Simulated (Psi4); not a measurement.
# HCl: molecular dynamics (part 1 of 2)

HCl, SMILES Cl, computed with PBE0/cc-pVDZ, RKS (Psi4 1.11).

The geometry comes from this level: PBE0-D4/def2-TZVP (4 decimals).

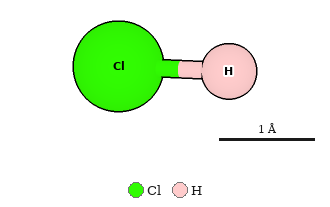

Figure 1. The starting structure (ball-and-stick view, seen at a tilt). Bond lengths as drawn: Cl–H 1.28 Å.

### The input (run.py)
```python
import numpy as np
from ase.calculators.psi4 import Psi4
from ase.io import read
from ase import units
from ase.md.velocitydistribution import MaxwellBoltzmannDistribution, Stationary
from ase.md.verlet import VelocityVerlet

mol = read('clh.sdf')
calc = Psi4(atoms=mol, method='pbe0', basis='cc-pVDZ', memory='1600MB', num_threads=1, charge=0, multiplicity=1, label='psi4-calc')
mol.calc = calc

MaxwellBoltzmannDistribution(mol, temperature_K=600.0, rng=np.random.default_rng(369))
Stationary(mol)
dyn = VelocityVerlet(mol, 0.5 * units.fs)
def show():
    ep, ek = mol.get_potential_energy(), mol.get_kinetic_energy()
    print(f'step {dyn.nsteps:3d}  Epot {ep:14.6f}  Ekin {ek:9.6f}  Etot {ep + ek:14.6f} eV  T {mol.get_temperature():7.1f} K')
dyn.attach(show)
dyn.run(40)
```

### File clh.sdf
```

     RDKit          3D

  2  1  0  0  0  0  0  0  0  0999 V2000
    0.5460   -0.1785    0.2808 Cl  0  0  0  0  0  0  0  0  0  0  0  0
   -0.5460    0.1785   -0.2808 H   0  0  0  0  0  0  0  0  0  0  0  0
  2  1  1  0
M  END
$$$$
```

Command:
```bash
python run.py
```

### Output
```
gradient() will perform analytic gradient computation.

   => Loading Basis Set <=

    Name: CC-PVDZ
    Role: ORBITAL
    Keyword: BASIS

         ---------------------------------------------------------
                                   SCF
                              RKS Reference
                        1 Threads,   1525 MiB Core
         ---------------------------------------------------------

  ==> Geometry <==

    Molecular point group: c1
    Full point group: C_inf_v

    Geometry (in Angstrom), charge = 0, multiplicity = 1:

       Center              X                  Y                   Z               Mass
    ------------   -----------------  -----------------  -----------------  -----------------
         CL           0.032405817611    -0.010433395214     0.007120848419    34.968852682000
         H           -1.124395828479     0.362011111599    -0.247074533137     1.007825032230

  Running in c1 symmetry.

  Rotational constants: A = ************  B =     11.16354  C =     11.16354 [cm^-1]
  Rotational constants: A = ************  B = 334674.40196  C = 334674.40196 [MHz]
  Nuclear repulsion =    7.245618054769829

  Charge       = 0
  Multiplicity = 1
  Electrons    = 18
  Nalpha       = 9
  Nbeta        = 9

  ==> Algorithm <==

  SCF Algorithm Type is DF.
  DIIS enabled.
  MOM disabled.
  Fractional occupation disabled.
  Guess Type is SAD.
  Energy threshold   = 1.00e-08
  Density threshold  = 1.00e-08
  Integral threshold = 1.00e-12

  ==> Primary Basis <==

  Basis Set: CC-PVDZ
    Blend: CC-PVDZ
    Number of shells: 11
    Number of basis functions: 23
    Number of Cartesian functions: 24
    Spherical Harmonics?: true
    Max angular momentum: 2

  ==> DFT Potential <==

   => LibXC <=

    Version 7.1.2

   => Composite Functional: PBE0 <=

    PBE0 Hyb-GGA Exchange-Correlation Functional

    Deriv               =              1
    GGA                 =           TRUE
    Meta                =          FALSE

    Exchange Hybrid     =           TRUE
    MP2 Hybrid          =          FALSE

   => Exchange Functionals <=

    0.7500   Perdew, Burke & Ernzerhof

   => Exact (HF) Exchange <=

    0.2500               HF

   => Correlation Functionals <=

    1.0000   Perdew, Burke & Ernzerhof

   => LibXC Density Thresholds  <==

    XC_HYB_GGA_XC_PBEH:  1.00E-15

   => Molecular Quadrature <=

    Radial Scheme          =       TREUTLER
    Pruning Scheme         =           NONE
    Nuclear Scheme         =       TREUTLER

    Blocking Scheme        =         OCTREE
    BS radius alpha        =              1
    Pruning alpha          =              1
    Radial Points          =             75
    Spherical Points       =            302
    Total Points           =          42353
    Total Blocks           =            378
    Max Points             =            255
    Max Functions          =             23
    Weights Tolerance      =       1.00E-15

   => Loading Basis Set <=

    Name: (CC-PVDZ AUX)
    Role: JKFIT
    Keyword: DF_BASIS_SCF

  ==> Integral Setup <==

  DFHelper Memory: AOs need 0.001 GiB; user supplied 1.089 GiB.
  SCF_SUBTYPE=INCORE selected. In-core MEM_DF algorithm will be used.
  Using in-core AOs.

  ==> MemDFJK: Density-Fitted J/K Matrices <==

    J tasked:                   Yes
    K tasked:                   Yes
    wK tasked:                   No
    Memory [MiB]:              1115
    Algorithm:                 Core
    Schwarz Cutoff:           1E-12
    Mask sparsity (%):       0.0000
    Fitting Condition:        1E-10

   => Auxiliary Basis Set <=

  Basis Set: (CC-PVDZ AUX)
    Blend: CC-PVDZ-JKFIT
    Number of shells: 45
    Number of basis functions: 135
    Number of Cartesian functions: 155
    Spherical Harmonics?: true
    Max angular momentum: 3

  Cached 100.0% of DFT collocation blocks in 0.028 [GiB].

  Minimum eigenvalue in the overlap matrix is 4.3814206368E-02.
  Reciprocal condition number of the overlap matrix is 1.4839960031E-02.
    Using symmetric orthogonalization.

  ==> Pre-Iterations <==

  SCF Guess: Superposition of Atomic Densities via on-the-fly atomic UHF (no occupation information).

   -------------------------
    Irrep   Nso     Nmo
   -------------------------
     A         23      23
   -------------------------
    Total      23      23
   -------------------------

  ==> Iterations <==

                           Total Energy        Delta E     RMS |[F,P]|

   @DF-RKS iter SAD:  -460.57838628199534   -4.60578e+02   0.00000e+00
   @DF-RKS iter   1:  -460.63439948026627   -5.60132e-02   7.70019e-03 ADIIS/DIIS
   @DF-RKS iter   2:  -460.64181907216329   -7.41959e-03   6.04379e-03 ADIIS/DIIS
   @DF-RKS iter   3:  -460.65203701325322   -1.02179e-02   2.97004e-04 ADIIS/DIIS
   @DF-RKS iter   4:  -460.65206343334427   -2.64201e-05   6.39246e-05 DIIS
   @DF-RKS iter   5:  -460.65206469426835   -1.26092e-06   1.70058e-06 DIIS
   @DF-RKS iter   6:  -460.65206469541124   -1.14289e-09   1.67789e-07 DIIS
   @DF-RKS iter   7:  -460.65206469542142   -1.01750e-11   9.31388e-09 DIIS
  Energy and wave function converged.

  ==> Post-Iterations <==

   Electrons on quadrature grid:
      Ntotal   =   17.9999999355 ; deviation = -6.447e-08

    Orbital Energies [Eh]
    ---------------------

    Doubly Occupied:

       1A   -101.719644     2A     -9.536465     3A     -7.271175
       4A     -7.261373     5A     -7.261373     6A     -0.870706
       7A     -0.486857     8A     -0.341183     9A     -0.341183

    Virtual:

      10A      0.035234    11A      0.326424    12A      0.563742
      13A      0.563742    14A      0.563873    15A      0.645290
      16A      0.645290    17A      0.741745    18A      0.741745
      19A      0.780782    20A      1.109728    21A      1.469193
      22A      1.469193    23A      2.187692

    Final Occupation by Irrep:
              A
    DOCC [     9 ]
    NA   [     9 ]
    NB   [     9 ]

  @DF-RKS Final Energy:  -460.65206469542142

   => Energetics <=

    Nuclear Repulsion Energy =              7.2456180547698290
    One-Electron Energy =                -650.4223010108410108
    Two-Electron Energy =                 204.0216280983183594
    DFT Exchange-Correlation Energy =     -21.4970098376685996
    Empirical Dispersion Energy =           0.0000000000000000
    VV10 Nonlocal Energy =                  0.0000000000000000
    Total Energy =                       -460.6520646954214158

Computation Completed

Properties will be evaluated at   0.000000,   0.000000,   0.000000 [a0]

Properties computed using the SCF density matrix

 Multipole Moments:

 ------------------------------------------------------------------------------------
     Multipole            Electronic (a.u.)      Nuclear  (a.u.)        Total (a.u.)
 ------------------------------------------------------------------------------------

 L = 1.  Multiply by 2.5417464519 to convert [e a0] to [Debye]
 Dipole X            :          0.5938517           -1.0837521           -0.4899005
 Dipole Y            :         -0.1911968            0.3489254            0.1577286
 Dipole Z            :          0.1304929           -0.2381435           -0.1076506
 Magnitude           :                                                    0.5258036

 ------------------------------------------------------------------------------------

	total time  =          1 seconds =       0.02 minutes

         ------------------------------------------------------------
                                   SCF GRAD
         ------------------------------------------------------------

  ==> Geometry <==

    Molecular point group: c1
    Full point group: C_inf_v

    Geometry (in Angstrom), charge = 0, multiplicity = 1:

       Center              X                  Y                   Z               Mass
    ------------   -----------------  -----------------  -----------------  -----------------
         CL           0.032405817611    -0.010433395214     0.007120848419    34.968852682000
         H           -1.124395828479     0.362011111599    -0.247074533137     1.007825032230

  Nuclear repulsion =    7.245618054769829

  ==> Basis Set <==

  Basis Set: CC-PVDZ
    Blend: CC-PVDZ
    Number of shells: 11
    Number of basis functions: 23
    Number of Cartesian functions: 24
    Spherical Harmonics?: true
    Max angular momentum: 2

  ==> DFJKGrad: Density-Fitted SCF Gradients <==

    Gradient:                    1
    J tasked:                  Yes
    K tasked:                  Yes
    wK tasked:                  No
    Integrals threads:           1
    Memory [MiB]:             1144
    Schwarz Cutoff:          1E-12
    Fitting Condition:       1E-10

   => Auxiliary Basis Set <=

  Basis Set: (CC-PVDZ AUX)
    Blend: CC-PVDZ-JKFIT
    Number of shells: 45
    Number of basis functions: 135
    Number of Cartesian functions: 155
    Spherical Harmonics?: true
    Max angular momentum: 3

  ==> DFT Potential <==

   => LibXC <=

    Version 7.1.2

   => Composite Functional: PBE0 <=

    PBE0 Hyb-GGA Exchange-Correlation Functional

    Deriv               =              1
    GGA                 =           TRUE
    Meta                =          FALSE

    Exchange Hybrid     =           TRUE
    MP2 Hybrid          =          FALSE

   => Exchange Functionals <=

    0.7500   Perdew, Burke & Ernzerhof

   => Exact (HF) Exchange <=

    0.2500               HF

   => Correlation Functionals <=

    1.0000   Perdew, Burke & Ernzerhof

   => LibXC Density Thresholds  <==

    XC_HYB_GGA_XC_PBEH:  1.00E-15

   => Molecular Quadrature <=

    Radial Scheme          =       TREUTLER
    Pruning Scheme         =           NONE
    Nuclear Scheme         =       TREUTLER

    Blocking Scheme        =         OCTREE
    BS radius alpha        =              1
    Pruning alpha          =              1
    Radial Points          =             75
    Spherical Points       =            302
    Total Points           =          42353
    Total Blocks           =            378
    Max Points             =            255
    Max Functions          =             23
    Weights Tolerance      =       1.00E-15

  -Total Gradient:
     Atom            X                  Y                   Z
    ------   -----------------  -----------------  -----------------
       1       -0.033291886538     0.010718674463    -0.007315553043
       2        0.033289191875    -0.010717806888     0.007314960918

	total time  =          0 seconds =       0.00 minutes
```

### Standard output
```
step   0  Epot  -12535.022095  Ekin  0.054763  Etot  -12534.967332 eV  T   211.8 K
step   1  Epot  -12535.024490  Ekin  0.057150  Etot  -12534.967340 eV  T   221.1 K
step   2  Epot  -12535.020008  Ekin  0.052790  Etot  -12534.967218 eV  T   204.2 K
step   3  Epot  -12535.010392  Ekin  0.043368  Etot  -12534.967024 eV  T   167.8 K
step   4  Epot  -12534.998582  Ekin  0.031765  Etot  -12534.966818 eV  T   122.9 K
step   5  Epot  -12534.987778  Ekin  0.021131  Etot  -12534.966647 eV  T    81.7 K
step   6  Epot  -12534.980669  Ekin  0.014128  Etot  -12534.966541 eV  T    54.6 K
step   7  Epot  -12534.978933  Ekin  0.012417  Etot  -12534.966516 eV  T    48.0 K
step   8  Epot  -12534.982970  Ekin  0.016395  Etot  -12534.966575 eV  T    63.4 K
step   9  Epot  -12534.991844  Ekin  0.025134  Etot  -12534.966709 eV  T    97.2 K
step  10  Epot  -12535.003422  Ekin  0.036523  Etot  -12534.966899 eV  T   141.3 K
step  11  Epot  -12535.014734  Ekin  0.047627  Etot  -12534.967107 eV  T   184.2 K
step  12  Epot  -12535.022579  Ekin  0.055299  Etot  -12534.967280 eV  T   213.9 K
step  13  Epot  -12535.024384  Ekin  0.057029  Etot  -12534.967355 eV  T   220.6 K
step  14  Epot  -12535.019157  Ekin  0.051873  Etot  -12534.967285 eV  T   200.7 K
step  15  Epot  -12535.008196  Ekin  0.041132  Etot  -12534.967064 eV  T   159.1 K
step  16  Epot  -12534.995081  Ekin  0.028323  Etot  -12534.966759 eV  T   109.6 K
step  17  Epot  -12534.984613  Ekin  0.018119  Etot  -12534.966495 eV  T    70.1 K
step  18  Epot  -12534.980885  Ekin  0.014488  Etot  -12534.966397 eV  T    56.0 K
step  19  Epot  -12534.985402  Ekin  0.018886  Etot  -12534.966515 eV  T    73.1 K
step  20  Epot  -12534.996343  Ekin  0.029553  Etot  -12534.966789 eV  T   114.3 K
step  21  Epot  -12535.009451  Ekin  0.042360  Etot  -12534.967091 eV  T   163.9 K
step  22  Epot  -12535.019972  Ekin  0.052673  Etot  -12534.967299 eV  T   203.7 K
step  23  Epot  -12535.024519  Ekin  0.057166  Etot  -12534.967354 eV  T   221.1 K
step  24  Epot  -12535.022038  Ekin  0.054772  Etot  -12534.967266 eV  T   211.9 K
step  25  Epot  -12535.013717  Ekin  0.046630  Etot  -12534.967087 eV  T   180.4 K
step  26  Epot  -12535.002234  Ekin  0.035355  Etot  -12534.966879 eV  T   136.8 K
step  27  Epot  -12534.990801  Ekin  0.024107  Etot  -12534.966693 eV  T    93.3 K
step  28  Epot  -12534.982328  Ekin  0.015763  Etot  -12534.966565 eV  T    61.0 K
```

Timing: the Psi4 run behind this (2 atoms in its input) needed 62 s (wall time) on one thread of Intel Xeon Platinum 8259CL (Skylake/Cascade Lake). The host was shared, so the time is rough.
